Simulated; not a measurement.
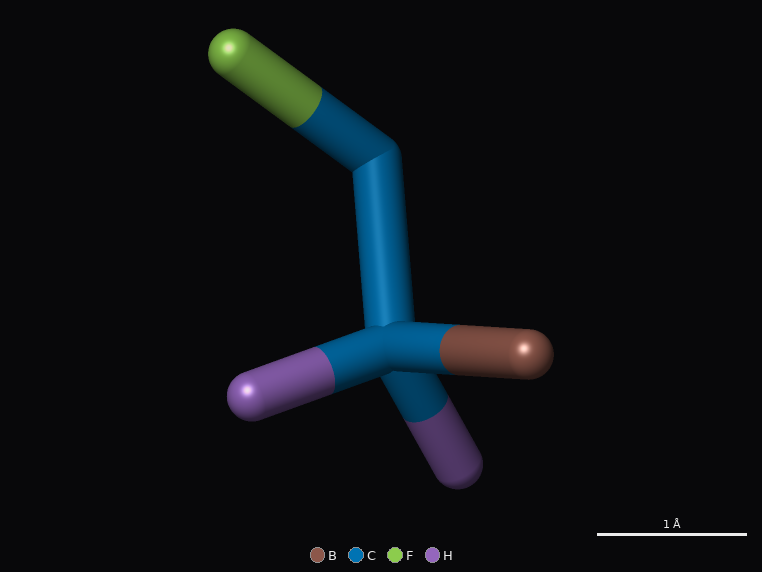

A stick model of a molecule.

Computed geometry: PBE0-D4/def2-TZVP optimisation. No frequency run is at hand to confirm it as a minimum.

**Count the atoms of each element.**

C2H2BF, 6 atoms: 2 carbon, 2 hydrogen, 1 boron and 1 fluorine.

**What is the point group of this geometry?**

C1.

**How many atoms are distinct by symmetry?**

6: 1 B, 1 C, 1 C, 1 F, 1 H, 1 H.

**Count the bonded pairs by element.**

2 C–H, 1 C–C, 1 C–B, 1 C–F. Sticks follow a distance rule.

The parts below concern this one geometry. Atoms keep their numbers from picture to picture.

## Geometry

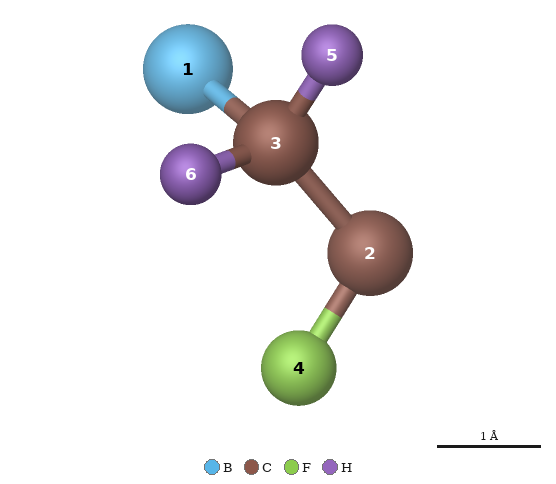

The atoms are numbered. No frequency run is at hand to confirm it as a minimum.

What are the angles C3–C2–F4, B1–C3–C2, B1–C3–H5, B1–C3–H6, C2–C3–H5, C2–C3–H6, H5–C3–H6?

```
   angle  degrees
C3–C2–F4    106.9
B1–C3–C2    119.3
B1–C3–H5    100.9
B1–C3–H6     97.9
C2–C3–H5    111.1
C2–C3–H6    115.2
H5–C3–H6    111.2
```

## Dipole moment

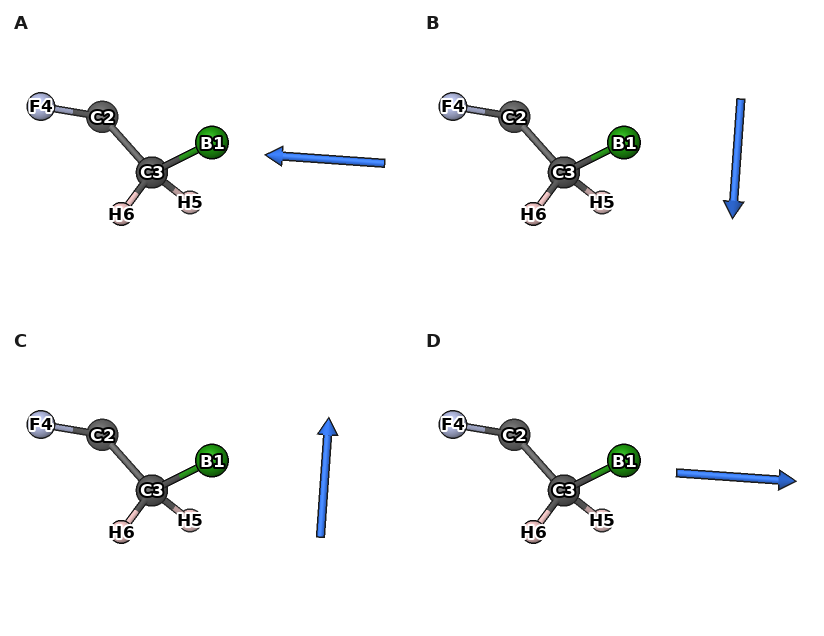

The same molecule four times, each with an arrow. No frequency run is at hand to confirm it as a minimum. Properties computed with RKS PBE0-D4/def2-TZVP.

**Which arrow points along the dipole moment, from the negative to the positive end?**

B. The dipole moment is 2.24 D; it points from the side of C2, F4 to the side of H6 (the outermost atoms at the two ends).

## Charges

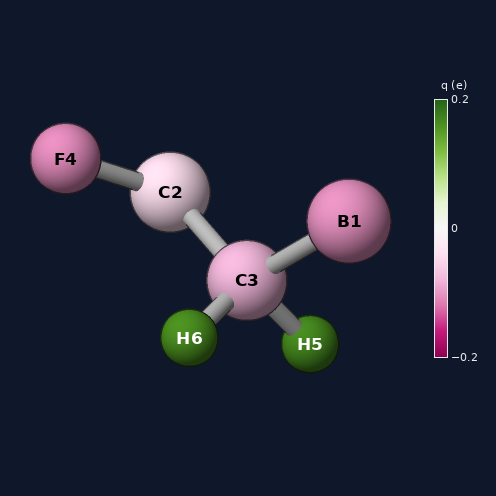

Atoms are coloured by their Mulliken charges. No frequency run is at hand to confirm it as a minimum. Method: RKS PBE0-D4/def2-TZVP.

**Which atom carries the highest charge (most positive or least negative)?**

H5 (0.17 e).

**And the lowest?**

F4 (−0.11 e).

Give the Mulliken charges atom by atom.

| atom | value (e) |
| --- | --- |
| B1 | −0.10 |
| C2 | −0.04 |
| C3 | −0.08 |
| F4 | −0.11 |
| H5 | 0.17 |
| H6 | 0.16 |

## Electronic properties

No frequency run is at hand to confirm it as a minimum. Properties computed with RKS PBE0-D4/def2-TZVPP.

**What is the HOMO energy (Kohn–Sham orbital)?**

−6.84 eV.

**Estimate the HOMO–LUMO gap.**

4.15 eV.

Mulliken values depend strongly on the basis set and can even reverse the polarity of a bond.

Wall-clock times with 6 atoms in the input: PBE0-D4/def2-TZVPP, 3.6 s; PBE0-D4/def2-TZVP, 27 s. They ran on 2 threads of Intel Xeon Platinum 8259CL. Launch command: `dft run in.yaml --threads 2 --pin off --events-out ev --progress --plain --max-ram 4352MiB`. The times give a sense of scale, and aren't a controlled comparison. The hosts were shared, so the times are rough. The program was a development build.
